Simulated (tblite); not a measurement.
## Run report: C₃H₁₀F₂OSi₃, geometry relaxation (part 1 of 4)

C₃H₁₀F₂OSi₃, SMILES CC(=O)[Si]([SiH3])([SiH3])C(F)F, computed with GFN2-xTB geometry optimisation, gas phase (tblite 0.8.0).

It belongs to a series of runs on one base structure; here: H on Si replaced by CHF2.

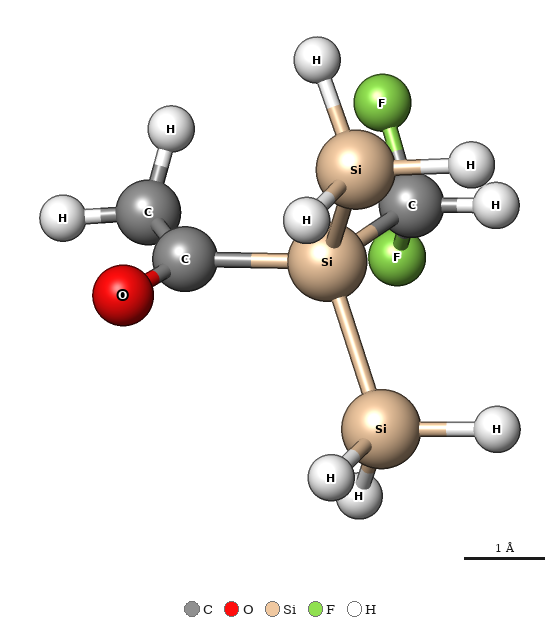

*The input geometry (ball-and-stick view, seen at a tilt).*

Summary:

| quantity | value |
| --- | --- |
| outcome | converged |
| total energy | −821.5304 eV |
| hardware | 1 CPU thread, shared host |
| wall time | 0.59 s |
| peak memory | 0.18 GiB |

The input:
```
{"job": {"kind": "relax", "xc": "GFN2-xTB", "basis": "xTB"}, "charge": 0, "multiplicity": 1}
C      2.331500    -0.952700    -0.757400
C      1.603900     0.012900     0.139200
O      2.192700     0.739500     0.945700
Si    -0.239400     0.132600     0.095300
Si    -1.098500    -0.360700     2.143300
Si    -0.876500     2.227300    -0.426300
C     -1.015600    -0.984900    -1.093600
F     -0.530400    -0.732200    -2.333200
F     -0.665800    -2.277900    -0.814900
H      2.008800    -1.977400    -0.538900
H      3.398000    -0.875500    -0.586200
H      2.120300    -0.706300    -1.801200
H     -0.739900     0.648100     3.176100
H     -2.576000    -0.382400     2.030600
H     -0.667800    -1.695000     2.597700
H     -0.513200     3.216500     0.636900
H     -2.348800     2.259600    -0.573300
H     -0.285100     2.651500    -1.718700
H     -2.108100    -0.933800    -1.128500
```

The first line tells a small driver script what to run in tblite; the rest is the geometry in Å.

Launched with:
```bash
OMP_NUM_THREADS=1 python <driver script> task.json out
```

Output:
```
step      E/eV     max force
  0    -820.98086    2.863
  1    -821.18759    1.678
  2    -821.28700    0.933
  3    -821.33208    0.411
  4    -821.36666    0.413
  5    -821.39628    0.371
  6    -821.41593    0.379
  7    -821.42946    0.228
  8    -821.44169    0.246
  9    -821.45568    0.271
 10    -821.46851    0.242
 11    -821.47756    0.182
 12    -821.48281    0.166
 13    -821.48601    0.158
 14    -821.48840    0.103
 15    -821.48990    0.071
 16    -821.49102    0.084
 17    -821.49242    0.109
 18    -821.49430    0.138
 19    -821.49640    0.137
 20    -821.49821    0.097
 21    -821.49959    0.102
 22    -821.50077    0.080
 23    -821.50197    0.084
 24    -821.50326    0.092
 25    -821.50457    0.107
 26    -821.50592    0.115
 27    -821.50739    0.104
 28    -821.50904    0.098
 29    -821.51072    0.122
 30    -821.51216    0.119
 31    -821.51324    0.085
 32    -821.51415    0.099
 33    -821.51525    0.101
 34    -821.51677    0.124
 35    -821.51855    0.136
 36    -821.51997    0.092
 37    -821.52071    0.051
 38    -821.52108    0.057
 39    -821.52146    0.054
 40    -821.52192    0.061
 41    -821.52231    0.047
 42    -821.52258    0.040
 43    -821.52282    0.038
 44    -821.52311    0.046
 45    -821.52347    0.053
 46    -821.52384    0.040
 47    -821.52418    0.048
 48    -821.52452    0.049
 49    -821.52497    0.063
 50    -821.52558    0.072
 51    -821.52639    0.071
 52    -821.52737    0.078
 53    -821.52844    0.085
 54    -821.52935    0.085
 55    -821.52985    0.062
 56    -821.53003    0.026
 57    -821.53009    0.019
 58    -821.53014    0.018
 59    -821.53018    0.018
 60    -821.53023    0.017
 61    -821.53029    0.022
 62    -821.53034    0.023
 63    -821.53038    0.018
 64    -821.53040    0.012
 65    -821.53042    0.009
```

Trajectory as extended XYZ (Å, eV, eV/Å), 42 of the 66 frames kept, from step=0 to step=65:
```
19
Properties=species:S:1:pos:R:3:forces:R:3 step=0 energy=-820.98086
C     2.3315   -0.9527   -0.7574    0.0580   0.0930   0.1360
C     1.6039    0.0129    0.1392    1.9560   0.3000   0.6370
O     2.1927    0.7395    0.9457   -0.7000  -0.7680  -0.9060
Si   -0.2394    0.1326    0.0953    0.2770   1.7480   2.2500
Si   -1.0985   -0.3607    2.1433   -0.2580  -0.2840   1.0950
Si   -0.8765    2.2273   -0.4263   -0.1250   1.5850  -0.3890
C    -1.0156   -0.9849   -1.0936   -0.7400  -1.7430  -1.4600
F    -0.5304   -0.7322   -2.3332   -0.1180  -0.1110  -0.5870
F    -0.6658   -2.2779   -0.8149   -0.1990  -0.2370  -0.1600
H     2.0088   -1.9774   -0.5389   -0.0580   0.2750  -0.1660
H     3.3980   -0.8755   -0.5862    0.2220  -0.0270   0.0040
H     2.1203   -0.7063   -1.8012   -0.1010  -0.1640   0.1500
H    -0.7399    0.6481    3.1761   -0.1120  -0.3480  -0.3670
H    -2.5760   -0.3824    2.0306    0.2180   0.0020   0.0730
H    -0.6678   -1.6950    2.5977   -0.1080   0.1410   0.0890
H    -0.5132    3.2165    0.6369   -0.1410  -0.4290  -0.4710
H    -2.3488    2.2596   -0.5733    0.2000   0.0470   0.0100
H    -0.2851    2.6515   -1.7187   -0.1800   0.0810   0.2570
H    -2.1081   -0.9338   -1.1285   -0.0900  -0.1580  -0.1960
19
Properties=species:S:1:pos:R:3:forces:R:3 step=2 energy=-821.28700
C     2.3383   -0.9503   -0.7541    0.4250  -0.1380  -0.1520
C     1.6416    0.0007    0.1354    0.1310   0.5880   0.7130
O     2.1935    0.7386    0.9429    0.0150  -0.4300  -0.4750
Si   -0.2363    0.1794    0.1558   -0.1890   0.1020   0.0330
Si   -1.1084   -0.3712    2.1805   -0.2010  -0.2350   0.4710
Si   -0.8815    2.2782   -0.4397   -0.1230   0.3990  -0.2150
C    -1.0291   -1.0238   -1.1249    0.3370   0.5110   0.4000
F    -0.5345   -0.7374   -2.3566   -0.1450  -0.2410  -0.3910
F    -0.6722   -2.2923   -0.8214   -0.1070  -0.5010  -0.2260
H     2.0061   -1.9680   -0.5442   -0.0740   0.0990  -0.0860
H     3.4062   -0.8774   -0.5870    0.2620  -0.0890  -0.0620
H     2.1164   -0.7118   -1.7953   -0.0820  -0.0920   0.0850
H    -0.7435    0.6374    3.1658   -0.0200  -0.0180   0.1020
H    -2.5692   -0.3825    2.0337   -0.0070  -0.0200   0.1050
H    -0.6712   -1.6919    2.6021   -0.0230  -0.1710   0.2280
H    -0.5176    3.2047    0.6223   -0.0030   0.1360  -0.0250
H    -2.3426    2.2620   -0.5732   -0.0040   0.1120  -0.0290
H    -0.2905    2.6560   -1.7121    0.0080   0.2560  -0.1700
H    -2.1153   -0.9410   -1.1374   -0.1980  -0.2700  -0.3060
19
Properties=species:S:1:pos:R:3:forces:R:3 step=3 energy=-821.33208
C     2.3473   -0.9520   -0.7559    0.1490  -0.0010  -0.0030
C     1.6473    0.0028    0.1409   -0.1430   0.2030   0.2560
O     2.1984    0.7362    0.9400    0.2890  -0.0920  -0.0920
Si   -0.2397    0.1898    0.1677   -0.1490   0.0120  -0.0950
Si   -1.1141   -0.3775    2.1966   -0.1140  -0.1800   0.1770
Si   -0.8848    2.2960   -0.4463   -0.0860   0.0470  -0.1460
C    -1.0250   -1.0215   -1.1228    0.1830   0.2390   0.1600
F    -0.5377   -0.7426   -2.3689   -0.1980  -0.2540  -0.0370
F    -0.6753   -2.3047   -0.8266   -0.1440  -0.1040  -0.2490
H     2.0043   -1.9642   -0.5468   -0.0440   0.0320  -0.0550
H     3.4124   -0.8795   -0.5883    0.3180  -0.0940  -0.0680
H     2.1141   -0.7144   -1.7925   -0.0480  -0.0530   0.0200
H    -0.7446    0.6347    3.1654    0.0080   0.0730   0.2260
H    -2.5678   -0.3828    2.0362   -0.1070  -0.0300   0.1180
H    -0.6724   -1.6941    2.6070    0.0010  -0.2600   0.2670
H    -0.5185    3.2045    0.6188    0.0350   0.2710   0.0890
H    -2.3413    2.2644   -0.5737   -0.0880   0.1330  -0.0450
H    -0.2915    2.6613   -1.7136    0.0550   0.2970  -0.2780
H    -2.1209   -0.9473   -1.1446    0.0810  -0.2380  -0.2450
19
Properties=species:S:1:pos:R:3:forces:R:3 step=5 energy=-821.39628
C     2.3644   -0.9511   -0.7546   -0.1630   0.1130   0.1330
C     1.6505    0.0087    0.1541    0.0310  -0.1090  -0.1540
O     2.2262    0.7332    0.9368    0.2490   0.1110   0.1440
Si   -0.2519    0.2086    0.1849   -0.0110  -0.1300  -0.1180
Si   -1.1269   -0.3965    2.2289    0.1080  -0.0240  -0.1190
Si   -0.8927    2.3252   -0.4640    0.1040  -0.1410  -0.0090
C    -1.0152   -1.0163   -1.1199   -0.1690  -0.2580  -0.2060
F    -0.5541   -0.7647   -2.3856   -0.0580  -0.0900   0.1790
F    -0.6888   -2.3224   -0.8489   -0.0470   0.2500  -0.1000
H     1.9998   -1.9569   -0.5534    0.0510  -0.0190   0.0180
H     3.4385   -0.8882   -0.5947   -0.0170  -0.0670  -0.0790
H     2.1087   -0.7209   -1.7875    0.0490   0.0290   0.0050
H    -0.7461    0.6344    3.1785   -0.0180   0.0070   0.2170
H    -2.5737   -0.3855    2.0477   -0.1860  -0.0550   0.1460
H    -0.6742   -1.7135    2.6311   -0.0230  -0.2090   0.2530
H    -0.5183    3.2202    0.6175    0.0010   0.2270  -0.0070
H    -2.3460    2.2767   -0.5776   -0.1530   0.1600  -0.0720
H    -0.2901    2.6877   -1.7323    0.0090   0.2650  -0.1920
H    -2.1197   -0.9696   -1.1684    0.2400  -0.0600  -0.0390
19
Properties=species:S:1:pos:R:3:forces:R:3 step=6 energy=-821.41593
C     2.3682   -0.9487   -0.7516   -0.1620   0.0560   0.0720
C     1.6531    0.0112    0.1587    0.1490  -0.0640  -0.1220
O     2.2415    0.7326    0.9366    0.0980   0.0680   0.0950
Si   -0.2573    0.2120    0.1877    0.0680  -0.1510  -0.0940
Si   -1.1295   -0.4046    2.2390    0.1240   0.0040  -0.1180
Si   -0.8933    2.3333   -0.4712    0.1210  -0.0920   0.0050
C    -1.0144   -1.0182   -1.1219   -0.1720  -0.2660  -0.2080
F    -0.5617   -0.7756   -2.3887    0.0540   0.0130   0.0680
F    -0.6950   -2.3246   -0.8600    0.0380   0.1390   0.0080
H     1.9992   -1.9546   -0.5556    0.0710  -0.0170   0.0480
H     3.4481   -0.8932   -0.5991   -0.1760  -0.0430  -0.0670
H     2.1077   -0.7229   -1.7853    0.0710   0.0580   0.0240
H    -0.7471    0.6345    3.1889   -0.0460  -0.0820   0.1400
H    -2.5804   -0.3879    2.0557   -0.1050  -0.0650   0.1590
H    -0.6755   -1.7261    2.6466   -0.0590  -0.0950   0.2100
H    -0.5182    3.2318    0.6168   -0.0300   0.1400  -0.1080
H    -2.3515    2.2854   -0.5808   -0.0700   0.1620  -0.0720
H    -0.2894    2.7044   -1.7442   -0.0460   0.2170  -0.0700
H    -2.1143   -0.9799   -1.1789    0.0740   0.0180   0.0320
19
Properties=species:S:1:pos:R:3:forces:R:3 step=8 energy=-821.44169
C     2.3665   -0.9451   -0.7468   -0.0120  -0.0730  -0.0750
C     1.6635    0.0154    0.1622    0.0950   0.0700   0.0470
O     2.2627    0.7328    0.9385   -0.0790  -0.0210  -0.0210
Si   -0.2593    0.2063    0.1836    0.1210  -0.0760  -0.0380
Si   -1.1270   -0.4147    2.2455    0.0210  -0.0270  -0.0120
Si   -0.8886    2.3382   -0.4801    0.0230   0.0160  -0.0300
C    -1.0189   -1.0289   -1.1312    0.0210   0.0010  -0.0310
F    -0.5663   -0.7870   -2.3922    0.1450   0.0900  -0.1500
F    -0.6988   -2.3252   -0.8716    0.1230  -0.1860   0.1040
H     2.0020   -1.9528   -0.5551    0.0190  -0.0260   0.0710
H     3.4491   -0.9013   -0.6079   -0.1690  -0.0040  -0.0170
H     2.1100   -0.7215   -1.7814    0.0210   0.0760   0.0000
H    -0.7513    0.6285    3.2083   -0.0680  -0.1970   0.0030
H    -2.5918   -0.3947    2.0748    0.1090  -0.0710   0.1570
H    -0.6812   -1.7446    2.6767   -0.1090   0.1010   0.1150
H    -0.5201    3.2531    0.6087   -0.0520   0.0100  -0.2130
H    -2.3594    2.3053   -0.5888    0.1360   0.1380  -0.0580
H    -0.2919    2.7365   -1.7609   -0.1110   0.1230   0.1050
H    -2.1090   -0.9909   -1.1898   -0.2350   0.0560   0.0450
19
Properties=species:S:1:pos:R:3:forces:R:3 step=10 energy=-821.46851
C     2.3614   -0.9454   -0.7457    0.0790  -0.0800  -0.0960
C     1.6798    0.0214    0.1656   -0.1130   0.0620   0.1090
O     2.2823    0.7344    0.9423   -0.1110  -0.0510  -0.0780
Si   -0.2523    0.1943    0.1759    0.0130   0.0660   0.0140
Si   -1.1219   -0.4279    2.2496   -0.0670  -0.0580   0.0420
Si   -0.8812    2.3422   -0.4920   -0.0630   0.0150  -0.0510
C    -1.0241   -1.0439   -1.1466    0.1280   0.1600   0.1060
F    -0.5609   -0.7931   -2.4041    0.0510   0.0170  -0.0710
F    -0.6941   -2.3361   -0.8770    0.0540  -0.1430   0.0270
H     2.0062   -1.9538   -0.5486   -0.0820  -0.0360   0.0420
H     3.4389   -0.9107   -0.6188    0.1020   0.0190   0.0410
H     2.1140   -0.7135   -1.7782   -0.0810   0.0430  -0.0650
H    -0.7611    0.6063    3.2309   -0.0350  -0.1860  -0.0620
H    -2.5961   -0.4083    2.1089    0.2110  -0.0660   0.0980
H    -0.6963   -1.7573    2.7197   -0.0980   0.1730   0.0240
H    -0.5259    3.2784    0.5831   -0.0170  -0.0390  -0.1710
H    -2.3576    2.3387   -0.6027    0.2160   0.0710  -0.0440
H    -0.3034    2.7824   -1.7716   -0.0960   0.0350   0.1430
H    -2.1176   -0.9989   -1.1980   -0.0900  -0.0030  -0.0080
19
Properties=species:S:1:pos:R:3:forces:R:3 step=11 energy=-821.47756
C     2.3606   -0.9470   -0.7472    0.0590  -0.0270  -0.0430
C     1.6837    0.0234    0.1676   -0.1380  -0.0160   0.0370
O     2.2874    0.7350    0.9431   -0.0850  -0.0280  -0.0550
Si   -0.2490    0.1922    0.1745   -0.0600   0.0870   0.0230
Si   -1.1213   -0.4341    2.2521   -0.0410  -0.0380  -0.0010
Si   -0.8797    2.3445   -0.4976   -0.0390  -0.0320  -0.0310
C    -1.0240   -1.0477   -1.1513    0.1000   0.1130   0.1020
F    -0.5575   -0.7948   -2.4100   -0.0070  -0.0250   0.0360
F    -0.6910   -2.3428   -0.8782    0.0010   0.0040  -0.0250
H     2.0060   -1.9550   -0.5452   -0.0930  -0.0150   0.0110
H     3.4371   -0.9137   -0.6219    0.1490   0.0180   0.0440
H     2.1136   -0.7095   -1.7785   -0.0950   0.0120  -0.0550
H    -0.7657    0.5932    3.2376   -0.0040  -0.1260  -0.0360
H    -2.5926   -0.4150    2.1241    0.1450  -0.0620   0.0620
H    -0.7044   -1.7577    2.7363   -0.0640   0.1160   0.0130
H    -0.5286    3.2866    0.5690    0.0100  -0.0160  -0.1040
H    -2.3516    2.3529   -0.6089    0.1420   0.0420  -0.0450
H    -0.3102    2.8003   -1.7718   -0.0580   0.0210   0.0860
H    -2.1225   -1.0016   -1.2010    0.0760  -0.0280  -0.0220
19
Properties=species:S:1:pos:R:3:forces:R:3 step=13 energy=-821.48601
C     2.3620   -0.9491   -0.7498   -0.0050   0.0260   0.0230
C     1.6813    0.0227    0.1691   -0.0480  -0.0920  -0.0770
O     2.2866    0.7345    0.9415   -0.0610   0.0070  -0.0030
Si   -0.2495    0.1946    0.1751   -0.0800   0.0430   0.0290
Si   -1.1216   -0.4401    2.2528    0.0440   0.0130  -0.0590
Si   -0.8792    2.3443   -0.5030    0.0400  -0.0450   0.0100
C    -1.0200   -1.0469   -1.1511    0.0230  -0.0030   0.0330
F    -0.5547   -0.7968   -2.4121   -0.0120  -0.0160   0.0920
F    -0.6882   -2.3464   -0.8800   -0.0090   0.1120  -0.0230
H     2.0015   -1.9561   -0.5421   -0.0420   0.0380  -0.0330
H     3.4413   -0.9150   -0.6223    0.0280   0.0100   0.0160
H     2.1089   -0.7059   -1.7808   -0.0490  -0.0320   0.0180
H    -0.7693    0.5766    3.2415    0.0360  -0.0250   0.0260
H    -2.5839   -0.4237    2.1392   -0.0310  -0.0520   0.0190
H    -0.7138   -1.7529    2.7504   -0.0040  -0.0230   0.0260
H    -0.5301    3.2924    0.5526    0.0390   0.0220  -0.0160
H    -2.3411    2.3664   -0.6165   -0.0310   0.0140  -0.0500
H    -0.3183    2.8157   -1.7682    0.0050   0.0220  -0.0260
H    -2.1215   -1.0048   -1.2038    0.1570  -0.0170  -0.0050
19
Properties=species:S:1:pos:R:3:forces:R:3 step=14 energy=-821.48840
C     2.3627   -0.9494   -0.7503   -0.0230   0.0220   0.0230
C     1.6785    0.0207    0.1684   -0.0080  -0.0690  -0.0760
O     2.2835    0.7339    0.9402   -0.0650   0.0080   0.0050
Si   -0.2520    0.1963    0.1755   -0.0390   0.0140   0.0300
Si   -1.1207   -0.4413    2.2509    0.0450   0.0140  -0.0330
Si   -0.8783    2.3423   -0.5040    0.0420   0.0010   0.0060
C    -1.0175   -1.0454   -1.1490    0.0070  -0.0240   0.0040
F    -0.5541   -0.7976   -2.4100    0.0200   0.0140   0.0510
F    -0.6875   -2.3446   -0.8808    0.0170   0.0680   0.0110
H     1.9988   -1.9555   -0.5420   -0.0160   0.0410  -0.0400
H     3.4435   -0.9149   -0.6216   -0.0400   0.0080   0.0030
H     2.1060   -0.7057   -1.7812   -0.0210  -0.0390   0.0380
H    -0.7693    0.5712    3.2428    0.0440  -0.0010   0.0340
H    -2.5816   -0.4276    2.1436   -0.0680  -0.0470   0.0060
H    -0.7166   -1.7514    2.7542    0.0140  -0.0540   0.0230
H    -0.5293    3.2942    0.5476    0.0440   0.0220   0.0010
H    -2.3384    2.3701   -0.6199   -0.0610   0.0050  -0.0470
H    -0.3205    2.8198   -1.7672    0.0210   0.0150  -0.0470
H    -2.1172   -1.0059   -1.2045    0.0900   0.0020   0.0090
19
Properties=species:S:1:pos:R:3:forces:R:3 step=16 energy=-821.49102
C     2.3621   -0.9491   -0.7503   -0.0270  -0.0060  -0.0050
C     1.6748    0.0171    0.1654   -0.0180   0.0230  -0.0010
O     2.2764    0.7329    0.9383   -0.0590  -0.0020   0.0000
Si   -0.2557    0.1979    0.1764    0.0220  -0.0060   0.0110
Si   -1.1180   -0.4424    2.2481   -0.0170  -0.0220   0.0530
Si   -0.8757    2.3408   -0.5054   -0.0130   0.0700  -0.0260
C    -1.0140   -1.0440   -1.1463    0.0160   0.0020  -0.0070
F    -0.5516   -0.7972   -2.4060    0.0620   0.0450  -0.0180
F    -0.6850   -2.3408   -0.8804    0.0570  -0.0330   0.0520
H     1.9952   -1.9534   -0.5438   -0.0040  -0.0040  -0.0260
H     3.4433   -0.9143   -0.6209   -0.0620   0.0070  -0.0030
H     2.1019   -0.7073   -1.7801   -0.0020  -0.0250   0.0060
H    -0.7670    0.5650    3.2461    0.0420   0.0040   0.0180
H    -2.5820   -0.4343    2.1490   -0.0270  -0.0370  -0.0020
H    -0.7190   -1.7525    2.7598    0.0200  -0.0390  -0.0010
H    -0.5262    3.2975    0.5421    0.0410   0.0120   0.0080
H    -2.3380    2.3747   -0.6261   -0.0200  -0.0040  -0.0350
H    -0.3218    2.8253   -1.7686    0.0260  -0.0040  -0.0390
H    -2.1097   -1.0067   -1.2047   -0.0390   0.0190   0.0160
19
Properties=species:S:1:pos:R:3:forces:R:3 step=17 energy=-821.49242
C     2.3609   -0.9489   -0.7502   -0.0290  -0.0190  -0.0190
C     1.6725    0.0154    0.1632   -0.0420   0.0660   0.0450
O     2.2711    0.7326    0.9375   -0.0380  -0.0010   0.0020
Si   -0.2571    0.1988    0.1775    0.0230  -0.0010  -0.0060
Si   -1.1170   -0.4437    2.2482   -0.0510  -0.0400   0.0880
Si   -0.8746    2.3423   -0.5070   -0.0410   0.0760  -0.0390
C    -1.0118   -1.0437   -1.1453    0.0200   0.0200  -0.0020
F    -0.5484   -0.7957   -2.4044    0.0660   0.0430  -0.0280
F    -0.6820   -2.3394   -0.8788    0.0640  -0.0540   0.0520
H     1.9931   -1.9523   -0.5457   -0.0070  -0.0410  -0.0090
H     3.4413   -0.9139   -0.6207   -0.0390   0.0060  -0.0010
H     2.0997   -0.7090   -1.7791    0.0000  -0.0080  -0.0310
H    -0.7644    0.5618    3.2487    0.0360  -0.0020   0.0050
H    -2.5835   -0.4392    2.1520    0.0120  -0.0300  -0.0030
H    -0.7197   -1.7546    2.7631    0.0190  -0.0200  -0.0160
H    -0.5232    3.2999    0.5394    0.0360   0.0080   0.0070
H    -2.3387    2.3773   -0.6307    0.0160  -0.0060  -0.0260
H    -0.3217    2.8285   -1.7709    0.0250  -0.0140  -0.0290
H    -2.1065   -1.0068   -1.2044   -0.0700   0.0150   0.0110
19
Properties=species:S:1:pos:R:3:forces:R:3 step=19 energy=-821.49640
C     2.3549   -0.9491   -0.7508   -0.0500  -0.0210  -0.0270
C     1.6624    0.0132    0.1588   -0.0580   0.0880   0.0870
O     2.2542    0.7326    0.9365    0.0430   0.0180   0.0210
Si   -0.2616    0.2028    0.1815   -0.0510   0.0270  -0.0220
Si   -1.1172   -0.4507    2.2548   -0.0620  -0.0460   0.0840
Si   -0.8736    2.3520   -0.5146   -0.0430   0.0260  -0.0340
C    -1.0044   -1.0426   -1.1432    0.0010   0.0280   0.0090
F    -0.5352   -0.7894   -2.4002    0.0370   0.0040   0.0110
F    -0.6694   -2.3373   -0.8715    0.0400  -0.0050   0.0110
H     1.9862   -1.9517   -0.5519   -0.0080  -0.0920   0.0360
H     3.4337   -0.9124   -0.6201    0.0010   0.0040   0.0040
H     2.0926   -0.7145   -1.7788    0.0030   0.0360  -0.0930
H    -0.7542    0.5516    3.2570    0.0100  -0.0150  -0.0160
H    -2.5869   -0.4562    2.1613    0.0660  -0.0100   0.0030
H    -0.7205   -1.7628    2.7725    0.0200   0.0040  -0.0380
H    -0.5117    3.3079    0.5311    0.0120  -0.0020  -0.0070
H    -2.3396    2.3850   -0.6464    0.0630   0.0020  -0.0060
H    -0.3198    2.8377   -1.7801    0.0200  -0.0310  -0.0060
H    -2.0996   -1.0067   -1.2036   -0.0440  -0.0160  -0.0180
```

Hardware used: one thread of Arm Neoverse V2. The machine was shared with other jobs.
